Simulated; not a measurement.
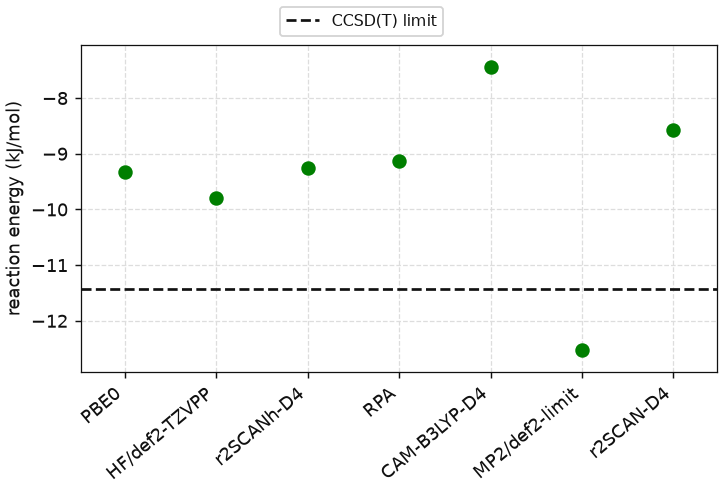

Electronic reaction energy of SiH₄S₂ ([SiH3]SS) + GeH₄Se ([GeH3][SeH]) → GeSiH₆Se ([SiH3][Se][GeH3]) + H₂S₂ (SS) (SMILES in brackets) at several levels (functionals in def2-TZVPP unless a basis is named), isolated molecules at PBE0-D4 triple-zeta geometries, minima by their frequencies, no zero-point or thermal terms. The line is frozen-core CCSD(T) at the basis limit (MP2 extrapolated from triple and quadruple zeta, plus CCSD(T) less MP2 in a smaller set). RPA holds a correlation term that converges slowly with the basis, so part of the distance to the limit is basis error. No dispersion term is added to PBE0.

> What do zero-point energy and temperature add?

Zero-point change 1.7 kJ/mol; at 298.15 K and 1 bar the CCSD(T) limit plus thermal terms gives an enthalpy of reaction of −9.1 and a free energy of −10.2 kJ/mol (harmonic PBE0-D4 modes, ideal gas).

> Give the values.

| level | kJ/mol | less CCSD(T) limit |
| --- | --- | --- |
| PBE0 | −9.3 | 2.1 |
| HF/def2-TZVPP | −9.8 | 1.6 |
| r2SCANh-D4 | −9.3 | 2.2 |
| RPA | −9.1 | 2.3 |
| CAM-B3LYP-D4 | −7.4 | 4.0 |
| MP2/def2-limit | −12.5 | −1.1 |
| r2SCAN-D4 | −8.6 | 2.9 |
| CCSD(T) limit | −11.4 | 0.0 |

Caveats: no scalar relativity up to krypton; outer-core shells are correlated without core-valence functions, which makes the correlated values less sure.
